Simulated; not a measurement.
# Geometry relaxation of TaN2H6ClOF2 (part 1 of 2)

System: TaN2H6ClOF2.
Method: RKS PBE/def2-SVP.

The input holds or restrains some coordinates. It belongs to a series of runs on one base structure; here: pulled along the bonds that form and break, towards end B. Figures and captions count atoms from 1; the log counts them from 0 in places.

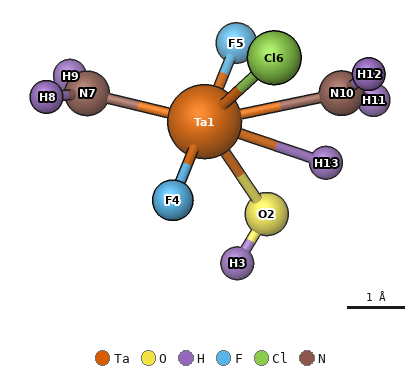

*The input geometry (ball-and-stick view, seen at a tilt; atoms are numbered from 1 in the order of the input). Sticks mark near contacts.*

Bond lengths as drawn: Cl–Ta 2.47 Å, F–Ta 1.93 Å, H–N 1.06 Å, H–O 1.01 Å, H–Ta 2.41 Å, N–Ta 2.16 to 2.46 Å and O–Ta 2.37 Å.

## The input
```yaml
crystal:
  periodic: [false, false, false]
  atoms:
    - { symbol: Ta, position_ang: [0.0, 0.0, 0.0] }
    - { symbol: O, position_ang: [2.37, 0.0, 0.0] }
    - { symbol: H, position_ang: [2.7071, -0.5308, 0.7903] }
    - { symbol: F, position_ang: [0.0, 0.0, 1.93] }
    - { symbol: F, position_ang: [0.0, 0.0, -1.93] }
    - { symbol: Cl, position_ang: [-1.235, 2.139, 0.0] }
    - { symbol: "N", position_ang: [-1.08, -1.8706, 0.0] }
    - { symbol: H, position_ang: [-1.8056, -2.0636, 0.7482] }
    - { symbol: H, position_ang: [-0.8844, -2.5955, -0.7482] }
    - { symbol: "N", position_ang: [0.7757, 2.0777, -1.0645] }
    - { symbol: H, position_ang: [1.6188, 2.0613, -1.7069] }
    - { symbol: H, position_ang: [0.2669, 2.9892, -0.8809] }
    - { symbol: H, position_ang: [1.9581, 1.2468, -0.6388] }
basis:
  gaussian: { orbitals: def2-SVP }
hamiltonian:
  xc: pbe
relax:
  f_tol: 0.15
  max_steps: 25
  restrain:
    - { distance: [0, 9], at: 2.16, k: 30.0 }
    - { distance: [12, 1], at: 1.01, k: 30.0 }
    - { distance: [0, 1], at: 3.22, k: 30.0 }
    - { distance: [12, 9], at: 2.26, k: 30.0 }
output:
  orbitals: {}
```

Run on 4 threads of AMD EPYC (Zen 5), 32 GiB of memory available, shared host.

Command:
```bash
dft run input.yaml --threads 4 --pin off --max-ram 5120MiB --backend cpu --events-out ev --progress --plain --runs-dir out
```

## Output
```
The last accepted step is kept in [file] (removed where the run ends without a failure and the disk answers)
Engine: dft, x86_64-unknown-linux-gnu
Functional definition: PBE
  parameter kappa = 0.804
  parameter beta = 0.06672455060314922
  exchange = pbe_x(kappa = kappa, mu = beta*pi^2/3)
  correlation = pbe_c(beta = beta)
1630 factors; their error is unknown
mean field evaluation 1: about -24582.4070 eV, gradient 1.1e2 eV
mean field evaluation 2: about -24239.0539 eV, gradient 3.2e2 eV
mean field evaluation 4: about -24603.9052 eV, gradient 4.6e1 eV
mean field evaluation 8: about -24608.1754 eV, gradient 3.3e0 eV
mean field evaluation 16: about -24608.1134 eV, gradient 6.1e-2 eV
mean field -24608.11336011 eV, -904.3314860056 hartree, gradient 4.5e-5 eV, S^2 0.000000; 0 other end points of the search recorded, 0 dependent functions left out
the calculation of the forces begins
reference -24608.11342676 eV, -904.3314884552 hartree; 38, 38 occupied and 112, 112 virtual orbitals, 1630 factors
relax step   1: F+E_penalty+E_count = -24608.11336011 eV  Δ(F+E_penalty+E_count) = +0.000e0 eV  max|allowed force component| = 5.140e0 eV/Å  E_restraint = 23.74350686 eV  max|allowed force component, restraints' pulls added| = 2.262e1 eV/Å  Δτ_max = 0.0000 Å  (37 SCF iters, accepted)
  distance Ta 0 - N 9 = 2.4600 Å
  distance H 12 - O 1 = 1.4602 Å
  distance Ta 0 - O 1 = 2.3700 Å
  distance H 12 - N 9 = 1.5065 Å
these checks for a lower state are left out or cut short: starts, cluster_reference, orbital_swaps, neighbouring_geometries, increment
1630 factors; their error is unknown
mean field evaluation 32: about -24608.1107 eV, gradient 1.3e-3 eV
mean field -24608.11072227 eV, -904.3313890671 hartree, gradient 1.6e-5 eV, S^2 0.000000; 0 other end points of the search recorded, 0 dependent functions left out
[... from here on the field's lines of each further geometry are left out, up to the last ...]
relax step   2: F+E_penalty+E_count = -24608.11072227 eV  Δ(F+E_penalty+E_count) = +2.638e-3 eV  max|allowed force component| = 4.552e0 eV/Å  E_restraint = 10.81536337 eV  max|allowed force component, restraints' pulls added| = 1.560e1 eV/Å  Δτ_max = 0.1949 Å  (46 SCF iters, accepted)
relax step   3: F+E_penalty+E_count = -24608.69752228 eV  Δ(F+E_penalty+E_count) = -5.868e-1 eV  max|allowed force component| = 4.279e0 eV/Å  E_restraint = 3.55487082 eV  max|allowed force component, restraints' pulls added| = 8.396e0 eV/Å  Δτ_max = 0.1948 Å  (46 SCF iters, accepted)
relax step   4: F+E_penalty+E_count = -24610.19854742 eV  Δ(F+E_penalty+E_count) = -1.501e0 eV  max|allowed force component| = 3.351e0 eV/Å  E_restraint = 0.43997417 eV  max|allowed force component, restraints' pulls added| = 4.703e0 eV/Å  Δτ_max = 0.1947 Å  (40 SCF iters, accepted)
relax step   5: F+E_penalty+E_count = -24611.55105884 eV  Δ(F+E_penalty+E_count) = -1.353e0 eV  max|allowed force component| = 1.762e0 eV/Å  E_restraint = 0.05047885 eV  max|allowed force component, restraints' pulls added| = 1.948e0 eV/Å  Δτ_max = 0.1948 Å  (39 SCF iters, accepted)
relax step   6: F+E_penalty+E_count = -24612.40748681 eV  Δ(F+E_penalty+E_count) = -8.564e-1 eV  max|allowed force component| = 9.557e-1 eV/Å  E_restraint = 0.01732604 eV  max|allowed force component, restraints' pulls added| = 9.557e-1 eV/Å  Δτ_max = 0.1949 Å  (38 SCF iters, accepted)
relax step   7: F+E_penalty+E_count = -24612.82888623 eV  Δ(F+E_penalty+E_count) = -4.214e-1 eV  max|allowed force component| = 1.180e0 eV/Å  E_restraint = 0.02200211 eV  max|allowed force component, restraints' pulls added| = 1.049e0 eV/Å  Δτ_max = 0.1974 Å  (39 SCF iters, accepted)
relax step   8: F+E_penalty+E_count = -24613.03700451 eV  Δ(F+E_penalty+E_count) = -2.081e-1 eV  max|allowed force component| = 1.109e0 eV/Å  E_restraint = 0.02481493 eV  max|allowed force component, restraints' pulls added| = 5.295e-1 eV/Å  Δτ_max = 0.1998 Å  (38 SCF iters, accepted)
relax step   9: F+E_penalty+E_count = -24613.15667207 eV  Δ(F+E_penalty+E_count) = -1.197e-1 eV  max|allowed force component| = 9.162e-1 eV/Å  E_restraint = 0.02777115 eV  max|allowed force component, restraints' pulls added| = 5.771e-1 eV/Å  Δτ_max = 0.1949 Å  (38 SCF iters, accepted)
relax step  10: F+E_penalty+E_count = -24613.23394458 eV  Δ(F+E_penalty+E_count) = -7.727e-2 eV  max|allowed force component| = 1.028e0 eV/Å  E_restraint = 0.02811396 eV  max|allowed force component, restraints' pulls added| = 2.455e-1 eV/Å  Δτ_max = 0.1993 Å  (38 SCF iters, accepted)
relax step  11: F+E_penalty+E_count = -24613.30119770 eV  Δ(F+E_penalty+E_count) = -6.725e-2 eV  max|allowed force component| = 8.159e-1 eV/Å  E_restraint = 0.02766476 eV  max|allowed force component, restraints' pulls added| = 3.316e-1 eV/Å  Δτ_max = 0.2000 Å  (37 SCF iters, accepted)
relax step  12: F+E_penalty+E_count = -24613.33979730 eV  Δ(F+E_penalty+E_count) = -3.860e-2 eV  max|allowed force component| = 1.028e0 eV/Å  E_restraint = 0.02346935 eV  max|allowed force component, restraints' pulls added| = 7.523e-1 eV/Å  Δτ_max = 0.1966 Å  (38 SCF iters, accepted)
relax step  13: F+E_penalty+E_count = -24613.37666841 eV  Δ(F+E_penalty+E_count) = -3.687e-2 eV  max|allowed force component| = 8.659e-1 eV/Å  E_restraint = 0.02661518 eV  max|allowed force component, restraints' pulls added| = 7.146e-1 eV/Å  Δτ_max = 0.1961 Å  (38 SCF iters, accepted)
relax step  14: F+E_penalty+E_count = -24613.35841763 eV  Δ(F+E_penalty+E_count) = +1.825e-2 eV  max|allowed force component| = 1.717e0 eV/Å  E_restraint = 0.03052722 eV  max|allowed force component, restraints' pulls added| = 2.178e0 eV/Å  Δτ_max = 0.1950 Å  (37 SCF iters, rejected (line search))
relax step  15: F+E_penalty+E_count = -24613.41578449 eV  Δ(F+E_penalty+E_count) = -3.912e-2 eV  max|allowed force component| = 9.474e-1 eV/Å  E_restraint = 0.02756345 eV  max|allowed force component, restraints' pulls added| = 4.800e-1 eV/Å  Δτ_max = 0.0975 Å  (39 SCF iters, accepted)
relax step  16: F+E_penalty+E_count = -24613.43700797 eV  Δ(F+E_penalty+E_count) = -2.122e-2 eV  max|allowed force component| = 9.208e-1 eV/Å  E_restraint = 0.03060875 eV  max|allowed force component, restraints' pulls added| = 1.860e-1 eV/Å  Δτ_max = 0.1000 Å  (32 SCF iters, accepted)
the calculation of the forces begins
reference -24613.44847961 eV, -904.5275480309 hartree; 38, 38 occupied and 112, 112 virtual orbitals, 1630 factors
relax step  17: F+E_penalty+E_count = -24613.44841035 eV  Δ(F+E_penalty+E_count) = -1.140e-2 eV  max|allowed force component| = 1.185e0 eV/Å  E_restraint = 0.03421424 eV  max|allowed force component, restraints' pulls added| = 1.471e-1 eV/Å  Δτ_max = 0.1477 Å  (37 SCF iters, accepted)
  distance Ta 0 - N 9 = 2.1154 Å
  distance H 12 - O 1 = 0.9941 Å
  distance Ta 0 - O 1 = 3.2156 Å
  distance H 12 - N 9 = 2.2554 Å
1630 factors; their error is unknown
mean field evaluation 160: about -24612.2036 eV, gradient 2.3e1 eV
```

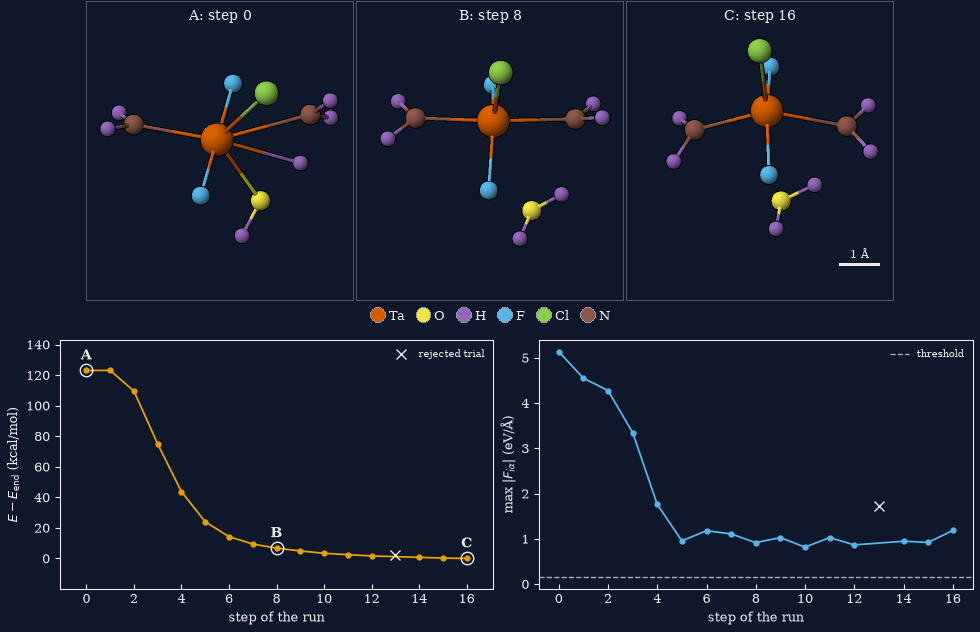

*Frames of the restrained relaxation (ball-and-stick view, seen at a tilt) above the curves, on which the letters mark them (the first geometry is step 0 here and step 1 in the log).*

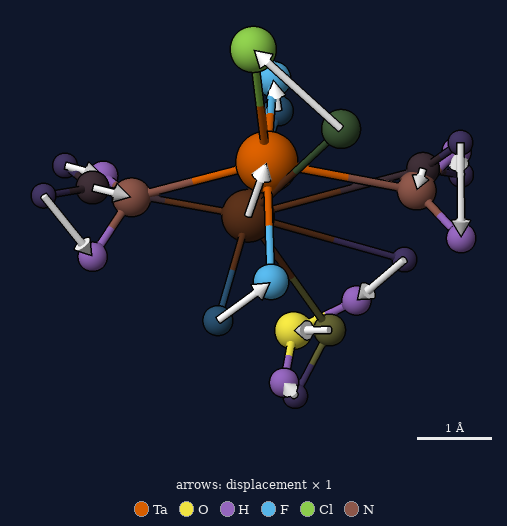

*Start (faint) and end (solid) with the displacements as white arrows, at true length (ball-and-stick view, seen at a tilt). The two geometries are laid on each other by the best rigid fit.*

The energy falls by 123.0 kcal/mol in 16 geometry steps. The largest force component goes from 5.1 to 1.2 eV/Å. The line search rejected the trial step at point 13 (counted from 0) and went back. The atom that moves furthest after the best rigid fit is Cl6 (1.64 Å). By element the largest moves are Cl 1.64 Å, H 1.32 Å, F 0.90 Å, Ta 0.86 Å, O 0.65 Å, N 0.55 Å. Distances before and after: Ta1–O2 2.370 → 3.216 Å, Ta1–H13 2.408 → 2.954 Å, O2–H13 1.460 → 0.994 Å, Ta1–N10 2.460 → 2.115 Å. New bonds form: O2–H13 (1.46 → 0.99 Å). Bonds break: Ta1–O2 (2.37 → 3.22 Å). Among the angles that change: Cl6–Ta1–N10 55.0° → 110.8°, F4–Ta1–N10 115.6° → 85.8°, F4–Ta1–F5 180.0° → 157.6°. (Atoms are counted from 1 in the order of the input.)

```
mean field -24613.44841035 eV, -904.5275454859 hartree, gradient 1.5e-5 eV, S^2 0.000000; 1 other end points of the search recorded, 0 dependent functions left out
the calculation of the forces begins
reference -24613.44847961 eV, -904.5275480309 hartree; 38, 38 occupied and 112, 112 virtual orbitals, 1630 factors
Total energy: -24613.44847961 eV, -904.5275480309 hartree
Atom 0 at    -0.591570     0.520368    -0.335619 Å, force     1.184666     0.834162    -0.268658 eV/Å
Atom 1 at     2.415205    -0.607143    -0.167928 Å, force    -0.159807     0.512190    -0.131380 eV/Å
Atom 2 at     2.432477    -0.495882     0.802747 Å, force     0.013119     0.006663    -0.032299 eV/Å
Atom 3 at    -0.079755     0.815721     1.473380 Å, force    -0.047047     0.009338    -0.027540 eV/Å
Atom 4 at    -0.395906     0.012276    -2.150024 Å, force    -0.039375     0.018288     0.007714 eV/Å
Atom 5 at    -2.710359     1.434477    -0.319586 Å, force    -0.101329     0.042173    -0.009477 eV/Å
Atom 6 at    -0.749015    -1.422963     0.064188 Å, force    -0.043560    -0.034962     0.012111 eV/Å
Atom 7 at    -0.668549    -1.819023     1.007851 Å, force     0.018098    -0.005604     0.003531 eV/Å
Atom 8 at    -0.578971    -2.154328    -0.635103 Å, force     0.010652    -0.009883    -0.007437 eV/Å
Atom 9 at     0.854516     1.985498    -0.822689 Å, force    -0.791426    -1.002803     0.314497 eV/Å
Atom 10 at     1.165037     2.185642    -1.779308 Å, force     0.001616     0.002285     0.011709 eV/Å
Atom 11 at     1.245796     2.663789    -0.160061 Å, force     0.008729    -0.019894    -0.005900 eV/Å
Atom 12 at     2.352693     0.335068    -0.478648 Å, force    -0.054336    -0.351951     0.133129 eV/Å
Dipole moment:     0.293650     0.000212     0.236646 e Å
```

## Trajectory as extended XYZ (Å, eV, eV/Å), 8 of the 17 frames kept, from step=1 to step=17
```
13
Properties=species:S:1:pos:R:3:forces:R:3 step=1 energy=-24608.11336
Ta    0.0000    0.0000    0.0000    0.3434   1.7664  -1.5700
O     2.3700    0.0000    0.0000   -2.9439  -0.6259  -0.0987
H     2.7071   -0.5308    0.7903   -0.2730   1.1667  -0.8966
F     0.0000    0.0000    1.9300    0.1129   0.0036  -0.6863
F     0.0000    0.0000   -1.9300   -0.3193  -2.0529   0.3667
Cl   -1.2350    2.1390    0.0000   -3.5807  -1.8703   2.3086
N    -1.0800   -1.8706    0.0000    1.4260   2.0368  -0.0685
H    -1.8056   -2.0636    0.7482    1.0306  -0.2575  -1.0754
H    -0.8844   -2.5955   -0.7482   -0.8453   0.7884   1.0250
N     0.7757    2.0777   -1.0645    5.1397  -2.5152  -0.2789
H     1.6188    2.0613   -1.7069   -1.1690   0.7089  -1.1513
H     0.2669    2.9892   -0.8809    2.1871  -0.5290   0.2077
H     1.9581    1.2468   -0.6388   -1.1085   1.3800   1.9177
```

The PBE/def2-SVP relaxation behind this (13 atoms in its input) took 16 s of wall time on 4 threads of AMD EPYC 9R45 (Zen 5). The machine was shared, so the time is rough. The program was a development build.
